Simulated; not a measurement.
# LiC (doublet): trial inputs and their diagnosis

2 inputs are run for LiC (doublet) as typed; the log has to tell whether the result can be used and what must change.

The runs use an electronic-structure code, Gaussian basis; the settings change from run to run.

### 1 What is computed

The geometry is a PBE0/def2-TZVPD stationary point (not a proven minimum) of the parent state, kept for this charge and spin. Outer-core shells of the metal stay frozen.

2 atoms, charge 0, spin multiplicity 2.

Atoms are counted from 1 here; the program's logs count them from 0.

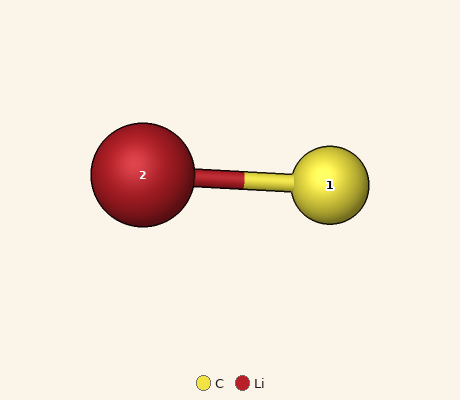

The structure; carbon yellow, lithium red; atoms are numbered from 1 in the order of the file.

As a file:

```xyz
2
charge 0, multiplicity 2
C     0.00000    0.00000    0.00000
Li    0.00000    0.00000    2.01120
```

### 2 Input 1

File in.yaml:

```yaml
crystal:
  periodic: [false, false, false]
  atoms:
    - {symbol: C, position_ang: [0.000000, 0.000000, 0.000000]}
    - {symbol: Li, position_ang: [0.000000, 0.000000, 2.011200]}
basis:
  gaussian: {orbitals: pcseg-2, fitting: {mean_field: def2-universal-jkfit}}
magnetization: {spin_polarized: false, initial_magnetization: 1}
correlation: {method: fic_mrcisd_q, electrons: valence, active_space: {window: {electrons: 3, orbitals: 3}, states: [{multiplicity: 3, weights: [0]}]}}
```

Run with:

```bash
> dft run in.yaml --threads 1 --pin off --events-out ev --progress --plain --max-ram 2393MiB
```

The program printed:

```text
Error: set 0 asks for 1 states and needs as many positive weights; it has [0.0]
```

Wall time 0.03 s (1 thread of Arm Neoverse V2, shared host).

What is wrong: The run was refused. The states' weights or spin are impossible. Fix: give positive weights and a multiplicity that fits.

### 3 Input 2

File in.yaml:

```yaml
crystal:
  periodic: [false, false, false]
  atoms:
    - {symbol: C, position_ang: [0.000000, 0.000000, 0.000000]}
    - {symbol: Li, position_ang: [0.000000, 0.000000, 2.011200]}
basis:
  gaussian: {orbitals: "6-31++G**"}
magnetization: {spin_polarized: false, initial_magnetization: 1}
correlation: {method: CCSDT(Q), electrons: valence}
accuracy: high
output: {forces: true}
```

Launched as before.

The program printed:

```text
Error: YAML parse error: error: line 9 column 23: unknown variant `CCSDT(Q)`, expected one of mp2, rpa, ccsd, ccsd_t, bccd, bccd_t, ccsdt, ccsdt_q, ccsdt_q_b, ccsdtq, fci, sc_nevpt2, fic_nevpt4_sd, fic_mrcisd_q, fic_mrcisd_q_relaxed
  --> <input>:9:23
   |
 7 |   gaussian: {orbitals: "6-31++G**"}
 8 | magnetization: {spin_polarized: false, initial_magnetization: 1}
 9 | correlation: {method: CCSDT(Q), electrons: valence}
   |                       ^ unknown variant `CCSDT(Q)`, expected one of mp2, rpa, ccsd, ccsd_t, bccd, bccd_t, ccsdt, ccsdt_q, ccsdt_q_b, ccsdtq, fci, sc_nevpt2, fic_nevpt4_sd, fic_mrcisd_q, fic_mrcisd_q_relaxed
10 | accuracy: high
11 | output: {forces: true}
   |
```

It took 0.03 s on 1 thread of Arm Neoverse V2, shared host.

**Diagnosis.** The run was refused. The method's name isn't one that the program knows. Cure: name one from the list in the message.

### 4 How the runs ended

```csv
input,level,ended,cause,time
1,"MRCISD+Q(3,3)/pcseg-2",refused,the states' weights or spin are impossible,0.03 s
2,'CCSDT(Q)'/6-31++G**,refused,the method's name isn't one that the program knows,0.03 s
```

2 refused.
